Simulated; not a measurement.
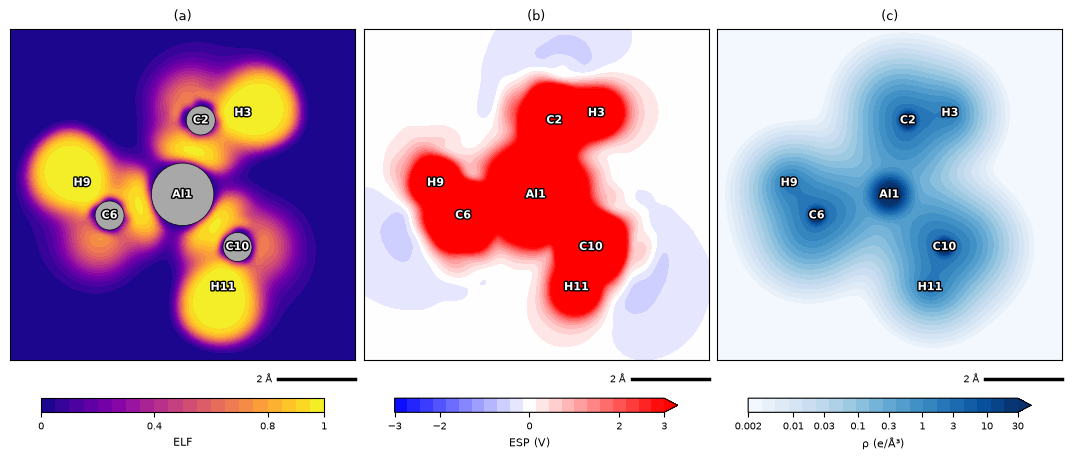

Figure. C₃H₉Al. (a) ELF; (b) molecular electrostatic potential; (c) total electron density on the plane of atoms Al1, C10 and H11. Grey discs cover the atomic cores in the ELF map.

Geometry: PBE-D4/def2-SVP.

The calculation used RKS PBE0-D4/def2-TZVP.

The calculation's input:

```
crystal:
  periodic: [false, false, false]
  atoms:
    - {symbol: Al, position_ang: [-0.000260, 0.000415, -0.009458]}
    - {symbol: C, position_ang: [1.973042, -0.021517, -0.015608]}
    - {symbol: H, position_ang: [2.410818, -1.039970, -0.059671]}
    - {symbol: H, position_ang: [2.374804, 0.474889, 0.895734]}
    - {symbol: H, position_ang: [2.378156, 0.557465, -0.874637]}
    - {symbol: C, position_ang: [-0.968312, 1.719846, -0.005414]}
    - {symbol: H, position_ang: [-1.580499, 1.823257, 0.918115]}
    - {symbol: H, position_ang: [-1.689633, 1.775768, -0.850224]}
    - {symbol: H, position_ang: [-0.307362, 2.608727, -0.067212]}
    - {symbol: C, position_ang: [-1.005055, -1.697878, 0.011560]}
    - {symbol: H, position_ang: [-2.106728, -1.570010, -0.016058]}
    - {symbol: H, position_ang: [-0.760084, -2.289009, 0.921929]}
    - {symbol: H, position_ang: [-0.718885, -2.342002, -0.849045]}
basis:
  gaussian: {orbitals: def2-TZVP, initial_orbitals: start.molden}
hamiltonian: {xc: pbe0, dispersion: d4}
scf: {omitted_lower_state_checks: [starts]}
output: {orbitals: {seedname: orbitals}}
```

Launched as:

```sh
dft run in.yaml --threads 4 --pin off --events-out ev --progress --plain --max-ram 3916MiB
```

Interpret the plot.

Answer. Atoms in the plane: Al, C and H.
C–Al (1.97 Å): the density is about 0.7 e/Å³ at the midpoint; the ELF peaks at about 0.95 between the atoms (a polar covalent bond).
C–H (1.11 Å): ρ is about 1.9 e/Å³ halfway; the ELF climbs to about 1 towards the hydrogen, as it does in any bond to H: a covalent bond by its length.
Outside the dense part of the molecule the potential is most negative (−0.6 V) near C2, C6 and C10.

Run time: the PBE0-D4/def2-TZVP single point behind this (13 atoms in its input) took 1.9 s on 4 threads of Arm Neoverse V1. The host was shared, and the program was a development build.
